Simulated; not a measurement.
# Single-point calculation of KLuS2

- system: KLuS2 (4 atoms in the cell)
- method: DFT PBE, scalar-relativistic, plane waves, PAW, no spin polarisation

The structure was built on a prototype by a generator; it need not be a known phase. Figures and captions count atoms from 1; the log counts them from 0 in places.

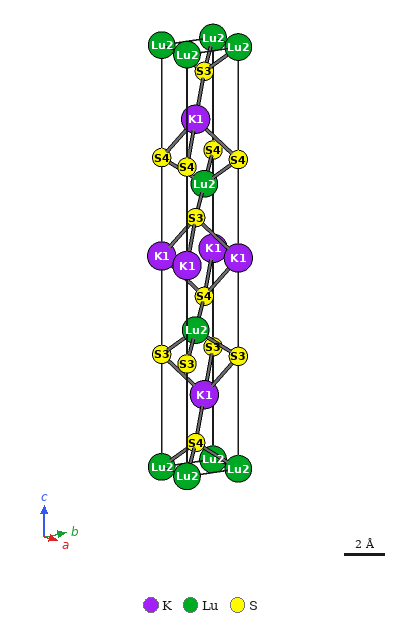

Figure 1. The structure as given in the input (ball-and-stick view of the cell 3 times as large as that of the calculation, set on its symmetry axes, seen slightly off an axis; atoms are numbered from 1 in the order of the input). Near neighbours in the crystal (not all of them lie inside the picture): K has 6 S at 3.16 Å; Lu has 6 S at 2.72 Å; S has 3 K at 3.16 Å and 3 Lu at 2.72 Å.

Input file:
```yaml
crystal:
  lattice:
    - [1.9922496, 1.15022585, 7.2326263]
    - [-1.9922496, 1.15022585, 7.2326263]
    - [0.0, -2.30045169, 7.2326263]
  atoms:
    - { symbol: K, position: [0.5, 0.5, 0.5] }
    - { symbol: Lu, position: [0.0, 0.0, 0.0] }
    - { symbol: S, position: [0.2667, 0.2667, 0.2667] }
    - { symbol: S, position: [0.7333, 0.7333, 0.7333] }
basis:
  ecutwfc: 420
kpoints:
  mp_grid: { grid: [6, 6, 6] }
hamiltonian:
  xc: pbe
scf:
  occupations: { method: gaussian, width: 0.1 }
output:
  forces: true
  stress: true
  eigenvalues: true
```

Machine: 8 threads of AMD EPYC (Zen 5), 64 GiB of memory available, shared host.

Command:
```bash
dft run input.yaml --threads 8 --pin off --max-ram 14336MiB --backend cpu --events-out ev --progress --plain --runs-dir out
```

Output:
```
basis.fft_grid_basis auto: the FFT boxes are laid along the combinations [[1, 0, -1], [0, 1, -1], [0, 0, 1]] of the cell's own vectors, 3.984, 3.984 and 7.590 Å long. The dense box has 27×27×54 points. Along the cell's own vectors, as sized, it would have 54×54×54, 4.00 times as many. Of the 12 symmetry operations that the crystal satisfies within crystal.symmetry.tolerance (time reversal apart; of a slab, those that keep its plane) the dense box along the cell's own vectors carries 12, and the one as laid loses 8 of those. basis.fft_grid_basis: typed keeps the cell's own vectors: state it where this run's energies or levels are differenced outside the engine with another run's, or held beside a run that keeps those vectors.
Engine: dft, x86_64-unknown-linux-gnu
Pseudopotentials: kind: paw
Pseudopotential: K, paw, valence charge 9, recommended cutoff 420 eV (normal), K.paw
Pseudopotential: Lu, paw, valence charge 25, recommended cutoff 420 eV (normal), Lu.paw
Pseudopotential: S, paw, valence charge 6, recommended cutoff 420 eV (normal), S.paw
Functional definition: PBE
  parameter kappa = 0.804
  parameter beta = 0.06672455060314922
  exchange = pbe_x(kappa = kappa, mu = beta*pi^2/3)
  correlation = pbe_c(beta = beta)
Crystal: 4 atoms, lattice volume = 99.443 Å³
Basis set: ecut = 420 eV, 1987 PW (Γ), FFT grids on a1−a3, a2−a3, a3, exchange–correlation on 54×54×108 points (8 copies of the dense FFT grid, shifted against one another)
Bands: 28, of which v1, the nominal top of the filled ones, is band 23 counted from 1 (22 counted from 0)
Symmetry: 12 space group operations
Space group: R-3m (ITA 166), of the structure as read, at distance tolerance 4.6e-5 Å
k-points: 32 of 216
Non-local potential: K, projectors of the file, l = 0: 3, l = 1: 2, l = 2: 2
Non-local potential: Lu, projectors of the file, l = 0: 3, l = 1: 2, l = 2: 2, l = 3: 3
Non-local potential: S, projectors of the file, l = 0: 2, l = 1: 2, l = 2: 2
PAW form: soft (Blöchl's): semilocal exchange-correlation on the pseudo side does not see the compensation charge
PAW one-centre angular grid: K, 110 points (default); XC on 64 Gauss nodes
PAW one-centre angular grid: Lu, 590 points (default); XC on 64 Gauss nodes
PAW one-centre angular grid: S, 110 points (default); XC on 64 Gauss nodes
Initial density: superposition of atomic densities (neutral atoms: chi_scale 0, normalization atom), corrected by the library's trained network
Initial wavefunctions: pseudopotential atomic-orbital guess
Functional: x = pbe(κ = 0.804, μ = 0.2195149727645171), c = pbe(β = 0.06672455060314922)
SCF iter   1: F=—  HF=-18081.764020 eV  |F-HF|=—  |Δ(HF+E_count)|=         —  Δρ=6.93e-4  dr2=5.55e-4  ethr=1.77e-3  ⟨swp⟩=7.3  Hψ=4381  notcnv=0
preconditioner: auto → Resta (q_TF=auto, 2.399 Å⁻¹)  ε∞=5.8  [insulator: Δε(μ)=2.352 eV  Ē_g=10.172 eV  σ=0.100 eV  W_gap=1.00  n_scr=28 (ndim 8)  ℏωp=22.3 eV  f_vac=0.063  D(μ)=0.00/eV (n_scr^D=0)  ε∞_Penn≈5.8]
SCF iter   2: F=—  HF=-18081.762195 eV  |F-HF|=—  |Δ(HF+E_count)|=   1.82e-3  Δρ=8.11e-4  dr2=4.06e-4  ethr=1.21e-6  ⟨swp⟩=3.5  Hψ=2829  notcnv=0  defer=2
SCF iter   3: F=—  HF=-18081.761171 eV  |F-HF|=—  |Δ(HF+E_count)|=   1.02e-3  Δρ=2.94e-4  dr2=8.41e-5  ethr=8.82e-7  ⟨swp⟩=3.0  Hψ=1791  notcnv=0
automatic band count: iteration 3 solves 27 bands in place of 28: the levels show a gap, and the empty bands left out lie too high to hold charge; the band table lists the bands solved (type scf.n_extra_bands for more)
SCF iter   4: F=—  HF=-18081.761115 eV  |F-HF|=—  |Δ(HF+E_count)|=   5.66e-5  Δρ=9.21e-5  dr2=8.48e-6  ethr=1.83e-7  ⟨swp⟩=3.0  Hψ=1950  notcnv=0
SCF iter   5: F=—  HF=-18081.761136 eV  |F-HF|=—  |Δ(HF+E_count)|=   2.14e-5  Δρ=3.75e-5  dr2=1.28e-6  ethr=1.84e-8  ⟨swp⟩=2.3  Hψ=1601  notcnv=0
SCF iter   6: F=—  HF=-18081.761137 eV  |F-HF|=—  |Δ(HF+E_count)|=   8.16e-7  Δρ=1.77e-5  dr2=1.80e-7  ethr=2.78e-9  ⟨swp⟩=2.0  Hψ=1600  notcnv=0
SCF iter   7: F=—  HF=-18081.761135 eV  |F-HF|=—  |Δ(HF+E_count)|=   1.79e-6  Δρ=6.30e-6  dr2=1.88e-8  ethr=2.17e-10  ⟨swp⟩=9.3  Hψ=5964  notcnv=0
SCF iter   8: F=-18081.761135 eV  HF=-18081.761135 eV  |F-HF|=2.47e-9  |Δ(HF+E_count)|=   1.44e-7  Δρ=5.82e-7  dr2=5.71e-10  ethr=4.09e-11  ⟨swp⟩=5.9  Hψ=4144  notcnv=0
SCF 1 converged in 8 iterations: F = -18081.761135 eV  dr2 = 5.71e-10
  greatest PAW one-centre occupation: 0.998 electrons in one spin orbital (limit 2), on the Lu atom at site 1 (counted from 0), in its partial waves of l = 0
```

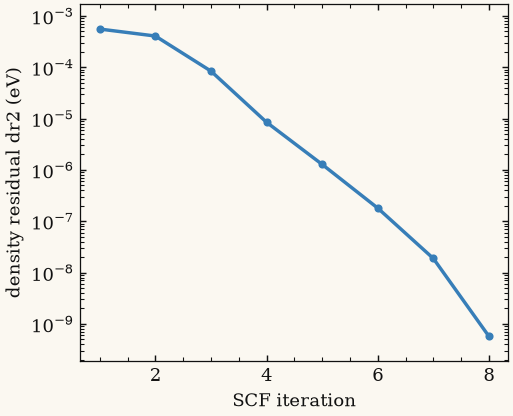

Figure 2. Convergence of the self-consistent field: density residual dr2 against the SCF iteration. The residual falls at every step.

```
SCF converged after 8 iterations
Free energy (F): -18081.761135 eV
Harris-Foulkes:  -18081.761135 eV  (|F-HF|=2.47e-9)
Internal energy: -18081.761135 eV  (E = F + TS)
E sigma→0 (E₀):  -18081.761135 eV
Fermi energy:    8.079931 eV
--- Per-component energies (eV) ---
  E_band       = -195.932088
  E_kinetic    = 888.023895
  E_local      = -9541.096285  (includes V_loc(G=0)·N_el)
  E_nonlocal   = 645.045214
  E_hartree    = 4048.936482
  E_xc         = -550.121930
  E_vxc        = -601.365690  (∫ρ·V_xc dr)
  E_paw        = -9355.957266  (= ΣΔE_a)
  E_vpaw       = 315.587047  (= ΣTr[D̂ρ^β])
  E_aug_tail   = 0.000031  (compensation charges beyond the density's cutoff)
  E_ewald      = -4216.591277
  E_smearing   = -0.000000  (= −TS)
  E_closure    = 0.000000  (closes the sum)
  Σ components = -18081.761135   (vs F -18081.761135, Δ=0.00e0)
--- Forces (eV/Å), atoms counted from 1 ---
  atom   1  K      0.00000000    -0.00000000    -0.00000000
  atom   2  Lu    -0.00000000     0.00000000     0.00000000
  atom   3  S     -0.00000000     0.00000000     0.00162902
  atom   4  S     -0.00000000    -0.00000000    -0.00162902
  max |Σ_I F_I| component: 3.47e-18 eV/Å
--- Stress (GPa, compression-positive) ---
        0.062029       0.000000       0.000000
        0.000000       0.062029       0.000000
        0.000000       0.000000       1.133482
  P = ⅓ Tr σ = 0.4192 GPa (4.192 kbar)
--- Band table (eV; the first three rows and the last of 32) ---
  k-point 0: bands = ["-48.0963", "-22.1069", "-18.8385", "-18.7256", "-18.7256", "-5.8128", "-5.5379", "-5.5379", "-4.8089", "-3.5973", "3.1355", "3.1355", "3.1540", "3.1727", "3.1899", "3.1899", "3.2232", "3.6567", "5.1845", "5.1845", "6.6531", "6.8993", "6.8993", "10.5494", "10.6311", "10.6311", "10.7328"]
  k-point 1: bands = ["-48.0957", "-22.1007", "-18.8323", "-18.7555", "-18.7321", "-5.7663", "-5.6525", "-5.5541", "-4.5651", "-3.6749", "3.1317", "3.1436", "3.1607", "3.1735", "3.1761", "3.1890", "3.2105", "3.9499", "4.8878", "5.2742", "5.8388", "6.5757", "6.6592", "10.3200", "11.1072", "11.1897", "11.5839"]
  k-point 2: bands = ["-48.0943", "-22.0881", "-18.8220", "-18.8124", "-18.7451", "-5.8379", "-5.6511", "-5.5863", "-4.1318", "-3.7973", "3.1415", "3.1489", "3.1559", "3.1761", "3.1871", "3.1915", "3.1953", "4.0044", "4.5680", "5.0749", "5.4121", "6.1185", "6.2384", "9.8699", "11.9992", "12.0190", "12.0961"]
  k-point 31: bands = ["-48.0963", "-22.1070", "-18.8383", "-18.7256", "-18.7256", "-5.9233", "-5.5380", "-5.5380", "-4.4079", "-3.9230", "3.1332", "3.1347", "3.1347", "3.1726", "3.1898", "3.1898", "3.2232", "4.1236", "5.2337", "5.2337", "5.8107", "6.7871", "6.7871", "10.6474", "10.7054", "10.7054", "11.7656"]
```

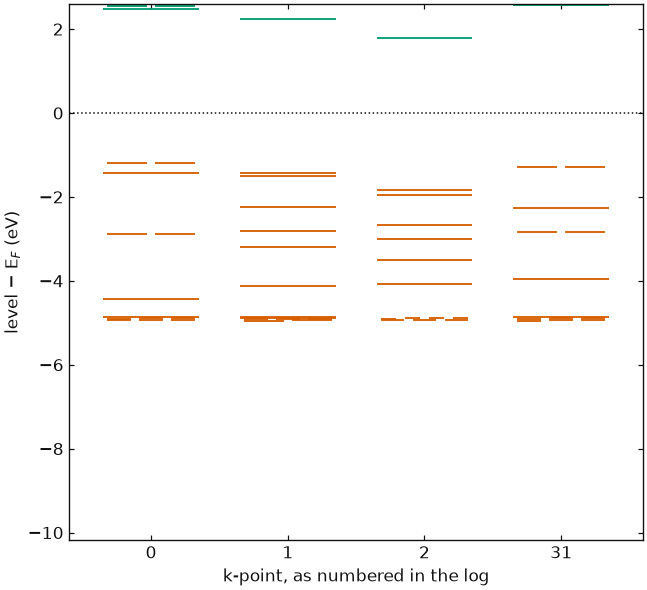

Figure 3. Kohn–Sham levels near the Fermi level (dotted) at the few k-points that the log prints; levels within 0.02 eV of each other stand side by side. Among these points the highest filled and lowest empty levels are 2.97 eV apart; the gap on the full mesh, 2.36 eV, has an edge at a point that isn't printed.

Summary:

```tsv
quantity	value
outcome	converged
space group (tolerance 0.01 Å)	R-3m (166)
electrons treated	46
free energy	−18081.7611 eV
Fermi energy	8.080 eV
gap on the k-point mesh	2.36 eV
pressure	0.42 GPa
largest force (length of the vector)	0.002 eV/Å
peak memory	0.58 GiB
```

Run time: the PBE single point behind this (4 atoms in its input) took 0.48 s (wall time) on 8 threads of AMD EPYC 9R45 (Zen 5). The machine was shared with other jobs. The program was a development build.
